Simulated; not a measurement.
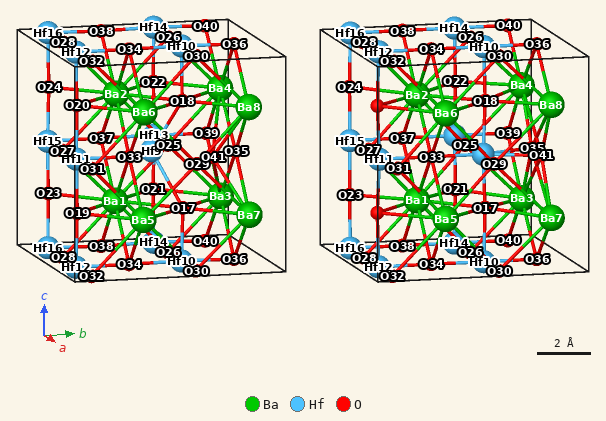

Two geometries of a defect cell of composition Ba8Hf8O25, drawn at one scale. One is the start of a relaxation, the other its converged end. Style: ball-and-stick. Shown: the cell of the calculation (origin shifted), slightly off an axis.

Level of theory: DFT, PBEsol, PAW, plane waves. Settings: plane-wave cutoff 420 eV; k-point mesh 1 × 1 × 1; mesh shifted by (0.25, 0.25, 0.25); no spin polarisation; atoms relaxed in a fixed cell; force threshold 0.03 eV/Å; at most 80 steps.

Which geometry has the lower energy?

Answer. The right one is the relaxed one. After 15 accepted moves (16 points after the start) the energy has fallen by 25.806 eV per cell of the calculation. The largest force component goes from 30 to 0.017 eV/Å. The line search rejected the trial step at point 7 of the run, counted from 0. The atom that moves furthest is Hf9 (1.28 Å along [1 1 0]). By element the largest moves are Hf 1.28 Å, O 1.09 Å, Ba 0.15 Å. The cell stays as it was. Among the contacts that change: O29–O41 1.514 → 2.633 Å, Hf9–O29 3.185 → 2.102 Å, Hf11–O41 3.304 → 2.236 Å, Hf9–O35 3.207 → 2.235 Å. New near contacts form: Hf11–O41 (3.30 → 2.24 Å), Hf9–O29 (3.18 → 2.10 Å), Hf9–O35 (3.21 → 2.24 Å). Among the angles between lasting bonds that change: O25–Hf9–O33 169.8° → 85.9°, Hf11–O35–O41 142.4° → 71.5°, O17–Hf9–O18 113.7° → 175.7°.

Limits of the set-up: the periodic images lie only 8.3 Å apart, so the values are limited by the cell's size.

The PBEsol relaxation behind this (41 atoms in its input) needed 1.9 min (wall time) on 8 threads of Arm Neoverse V1. The command was `dft run in.yaml --threads 8 --pin off --max-ram 13300MiB --runs-dir r --events-out ev --progress --plain`. The host was shared with other jobs. The program was a development build.
